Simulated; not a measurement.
# Ti2CO2/Ti2CO2 (MXene multilayer): the gap up the ladder of methods, part 2 of 2

Aim: the gap of Ti2CO2/Ti2CO2 (MXene multilayer) at several levels of theory on one structure, with the time that each takes.

Density functionals, hybrids and G0W0, plane waves, PAW. Known limits of the many-body steps: not at the basis limit; coarse mesh for a sheet.

So far. Step 3 (PBE+SOC on the 9×9×1 mesh): The gap stands −0.01 eV against PBE. Step 4 (HSE06 on the 9×9×1 mesh): The gap stands +0.71 eV against PBE.

In doubt: masses and optical values from hybrid runs of this build are listed as unsure (step 6), which bears on the screening that GW takes from such a start.

## (5) G0W0@PBE, 9×9×1 mesh, 477 empty bands, screening to 70 eV, PAW set soft_1 files

Now the one-shot GW correction: screening in the RPA, then the self-energy of the levels asked for. This step takes PAW set soft_1 files.

This step: G0W0 on PBE, plane waves, PAW; PAW set soft_1.

The input, input.yaml:

```yaml
crystal:
  lattice:
    - [3.0123399061, 0.0, 0.0]
    - [-1.506169953, 2.6087628835, 0.0]
    - [0.0, 0.0, 45.7]
  atoms:
    - { symbol: C, position: [0.0, 0.0, 0.4251044445] }
    - { symbol: Ti, position: [0.3333333333, 0.6666666667, 0.4535659011] }
    - { symbol: Ti, position: [0.6666666667, 0.3333333333, 0.3966586647] }
    - { symbol: O, position: [0.6666666667, 0.3333333333, 0.4733208238] }
    - { symbol: O, position: [0.3333333333, 0.6666666667, 0.3766776185] }
    - { symbol: C, position: [0.0, 0.0, 0.5748955555] }
    - { symbol: Ti, position: [0.3333333333, 0.6666666667, 0.6033413353] }
    - { symbol: Ti, position: [0.6666666667, 0.3333333333, 0.5464340989] }
    - { symbol: O, position: [0.6666666667, 0.3333333333, 0.6233223815] }
    - { symbol: O, position: [0.3333333333, 0.6666666667, 0.5266791762] }
  periodic: [true, true, false]
kpoints:
  mp_grid: { grid: [9, 9, 1] }
hamiltonian:
  xc: pbe
  pseudopotentials: { kind: paw, paw: { folder: soft_1 } }
scf:
  occupations: { method: fixed }
  convergence: { dr2_threshold: 1.0e-10 }
gw:
  n_empty_bands: 477
  ecut_chi: 70.0
  qp_bands: [v3, c3]
  qp_kpoints: band_edges
  screening: { model: contour_deformation }
```

Launch:

```console
$ dft run input.yaml --threads 3 --pin off --max-ram 92160MiB --backend cuda --events-out ev --progress --plain --runs-dir out --devices 1 --max-vram 13GiB
```

Numbers of over 12 decimals in the logs are rounded to 6 here.

The log of the run:

```text
GPUs: using 1 of 1 available (devices: 1).
[...]
GPU FFT provider: cuFFT
GPU libraries: cuBLAS 13.8.2, cuFFT 12.4.0, cuSOLVER 12.3.4
Crystal: 10 atoms, lattice volume = 359.133 Å³
Basis set: ecut = 420 eV, 6801 PW (Γ)
Bands: 50, of which v1, the nominal top of the filled ones, is band 40 counted from 1 (39 counted from 0)
Symmetry: 12 space group operations
[...]
k-points: 12 of 81
[...]
8    42     -5.0853   -14.0960    -5.2821   -20.4982  0.6441    -4.0859    -3.9653  root ?
[...]
10    40     -8.2179   -21.7747     3.3154   -18.6063  0.6485    -8.0728    -8.0710  root
    10    41     -4.8374   -13.4924    -6.2507   -20.9367  0.6417    -3.7292    -3.6438  root
    10    42     -4.7740   -13.6649    -6.3003   -21.1684  0.6375    -3.6540    -3.5707  root
    10    43     -4.2307   -13.3825    -7.2055   -21.8426  0.6283    -3.0415    -2.9761  root
[key lines of the parts left out:]
SCF converged after 19 iterations
Free energy (F): -12780.786489 eV
Fermi energy:    -5.829173 eV
```

It took 72 s on 1 × NVIDIA H100 80GB HBM3 (shared by 6 runs) with 3 threads of AMD EPYC 7R13 (Zen 3), shared host; peak memory 2.6 GiB; 2.2 min of CPU time.

Numbers from this step:

| Item | Value |
| --- | --- |
| bands summed | 517 |
| plane waves in the screening matrix | 459 |
| G0W0 gap on the mesh | 0.9990 eV |
| k of the valence top | 0, 0, 0 |
| k of the conduction bottom | 0, 0.4444, 0 |
| starting gap on the mesh | 0.2074 eV |
| least direct G0W0 gap on the computed points | 1.521 eV |

The gap on the mesh goes from 0.21 eV to 1.00 eV, a correction of +0.79 eV. The program marks an edge row as in doubt. Between the two edge states, bare exchange in place of the xc potential would open the gap by 6.62 eV, and correlation takes back 5.83 eV.

## (6) G0W0@HSE06, 9×9×1 mesh, 221 empty bands, screening to 42 eV, PAW set soft_1 files

The same correction from a different start measures what one shot leaves open. Bands and cutoff are not those of the step before, so part of the change comes from them.

This step: G0W0 on HSE06, plane waves, PAW; PAW set soft_1.

input.yaml, as its differences from that of step 5:

```diff
@@ -20,3 +20,3 @@
 hamiltonian:
-  xc: pbe
+  xc: hse06
   pseudopotentials: { kind: paw, paw: { folder: soft_1 } }
@@ -24,6 +24,5 @@
   occupations: { method: fixed }
-  convergence: { dr2_threshold: 1.0e-10 }
 gw:
-  n_empty_bands: 477
-  ecut_chi: 70.0
+  n_empty_bands: 221
+  ecut_chi: 42
   qp_bands: [v3, c3]
```

The log of the run:

```text
GPUs: using 1 of 1 available (devices: 1).
[...]
GPU FFT provider: cuFFT
GPU libraries: cuBLAS 13.8.2, cuFFT 12.4.0, cuSOLVER 12.3.4
Crystal: 10 atoms, lattice volume = 359.133 Å³
Basis set: ecut = 420 eV, 6801 PW (Γ)
Bands: 50, of which v1, the nominal top of the filled ones, is band 40 counted from 1 (39 counted from 0)
Symmetry: 12 space group operations
[...]
k-points: 12 of 81
[...]
1    38     -7.4186   -20.7475     2.6300   -18.7788  0.7525    -6.7666    -6.7574  root
     1    39     -7.0739   -18.8151     1.2385   -18.3013  0.7539    -6.3586    -6.3491  root
[...]
10    40     -9.2507   -21.5173     3.2011   -19.0240  0.7332    -8.5560    -8.5429  root
    10    41     -4.4725   -12.8257    -5.4961   -19.2858  0.7262    -3.4626    -3.5084  root
    10    42     -4.4011   -12.9893    -5.5351   -19.4994  0.7240    -3.3768    -3.4261  root
    10    43     -3.7374   -12.8510    -6.2381   -20.0623  0.7097    -2.7155    -2.7642  root
[key lines of the parts left out:]
Free energy (F): -12778.427168 eV
Fermi energy:    -6.382981 eV
```

Wall time 4.2 min (1 × NVIDIA H100 80GB HBM3 (shared by 6 runs) with 3 threads); peak memory 3.1 GiB; 5.8 min of CPU time.

Numbers from this step:

```yaml
bands_summed: 261
plane_waves_in_the_screening_matrix: 247
g0w0_gap_on_the_mesh: 1.085 eV
k_of_the_valence_top: 0, 0, 0
k_of_the_conduction_bottom: 0, 0.4444, 0
starting_gap_on_the_mesh: 0.9254 eV
least_direct_g0w0_gap_on_the_computed_points: 1.781 eV
```

Against the run with 9×9×1 mesh, 477 empty bands, screening to 70 eV, PAW set soft_1 files on PBE, the gap moves by +0.09 eV, while the start moved by +0.72 eV.

## (7) Gap and cost by level

Times are wall times on 1 × NVIDIA H100 80GB HBM3 (shared by 6 runs) with 3 threads of AMD EPYC 7R13 (Zen 3), shared host, good to a factor of about two. G0W0 rows are gaps on the mesh, lowered by the amount that the mesh misses the start's edges, a rough step that assumes the same correction there, and left as they are where G0W0 moved an edge. Each GW time includes its own self-consistent start, and the row with a band path holds that path's cost.

```csv
level,mesh,"empty bands, cutoff",gap (eV),least direct gap (eV),time
PBE,9×9×1,-,0.19,0.64,7.4 s
PBE+SOC,9×9×1,-,0.18,0.63,14 s
HSE06,9×9×1,-,0.90,1.47,51 s
G0W0@PBE,9×9×1,"477, 70 eV",0.98,-,72 s
G0W0@HSE06,9×9×1,"221, 42 eV",1.06,-,4.2 min
```

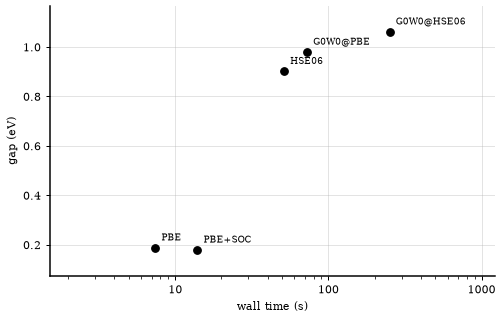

Gap against wall time for each level.

## (8) Outcome

```yaml
pbe: 0.19 eV
pbe_soc: 0.18 eV
hse06: 0.90 eV
g0w0_pbe: 0.98 eV (517 bands)
g0w0_hse06: 1.06 eV (261 bands)
how_g0w0_is_read: gap on the mesh, lowered by the amount that the mesh misses the start's edges, a rough step that assumes the same correction there
known_limits: not at the basis limit; coarse mesh for a sheet
```

**Reading.** The lowest rung within 0.25 eV of G0W0@PBE is HSE06 (0.90 eV). Of the functionals, HSE06 lies nearest G0W0@PBE (−0.08 eV). The G0W0 values span 0.08 eV over their starting points, which themselves span 0.71 eV; the highest and lowest are at different counts of bands, so the spread is not like for like. Spin-orbit coupling changes the PBE gap by −0.009 eV; only rows marked SOC hold it. The G0W0 rows differ in bands and cutoff, so their differences hold a basis part of either sign. Bands and cutoff are finite, so the gap is not at the basis limit. The miss can reach some tenths of an eV and take either sign; the mesh is an error of its own. The mesh in the plane is coarse for a sheet; gap and any exciton binding can still move on denser ones. The program marks a band-edge row as in doubt, so the gap is less sure than its digits.

[Paths, hosts, dates, memory and timing lines, banners, echoed tables and standing remarks are left out of the program output.]

[Logs are printed without paths, hosts, clocks, repeated set-up lines and the standing remarks that a program may print on its own settings, such as how far it seeks lower states.]

[Runs of the session that timed out or met a known fault of the program may be left out.]

[Cells called generated may have been cut or substituted from an entry of the Crystallography Open Database or the Materials Project.]

[Hosts, paths, dates, database ids (printed as entryN), source tags and the programs' standing remarks are cut or masked in the printed files.]
